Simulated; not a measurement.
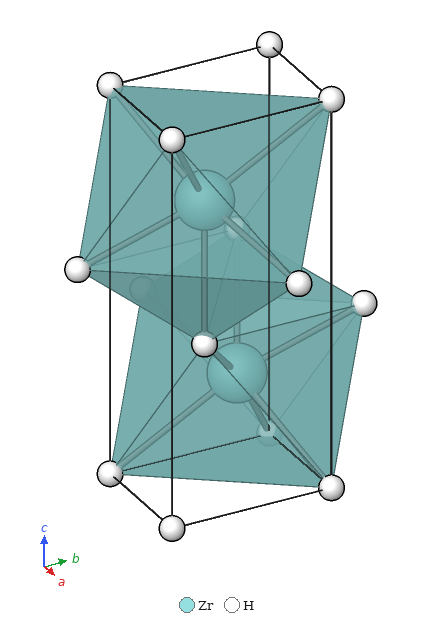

Crystal structure, polyhedral style, seen slightly off an axis. The conventional unit cell is drawn as a box. Some atoms of the next cells are drawn as well.

Zr2H3, space group P-3m1 (No. 164), a = 3.248 Å, b = 3.248 Å, c = 5.705 Å, α = 90.00°, β = 90.00°, γ = 120.00°. The initial geometry was a structure type filled with these elements by a generator (whether the compound takes this form wasn't checked). Earlier steps of the study may have refined or changed the cell and positions. It was the input of a calculation with the program.

This one geometry was computed with an electronic-structure code (DFT, plane waves, PAW) at three levels of theory: r2SCAN, PBEsol and PBE.

**Which level gives the highest pressure at this volume, and what does that say about its equilibrium volume?**

Highest: PBE (0.0 GPa), which points to the largest equilibrium volume. Lowest, with the smallest volume: PBEsol (-3.9 GPa). Levels within 0.5 GPa of each other can't be told apart.

**How does the band gap change with the level of theory?**

All levels give a metal.

**Collect the results in a table.**

| level | cutoff (eV) | k-mesh of the run's cell | gap (eV) | pressure (GPa) |
| --- | --- | --- | --- | --- |
| r2SCAN | 500 | 12×12×8 | metal | -0.5 |
| PBEsol | 420 | 12×12×8 | metal | -3.9 |
| PBE | 420 | 12×12×8 | metal | 0.0 |

Gaps are taken on the k-mesh, the band path or extra points of each run.

Wall time of the runs with 5 atoms in the input: PBE single point, 42 s; PBEsol single point, 43 s; r2SCAN single point, 58 s. They ran on one thread of Intel Xeon Platinum 8488C (Sapphire Rapids). The times give a sense of scale, and aren't a controlled comparison. The hosts were shared, so the times are rough. The program was a development build.
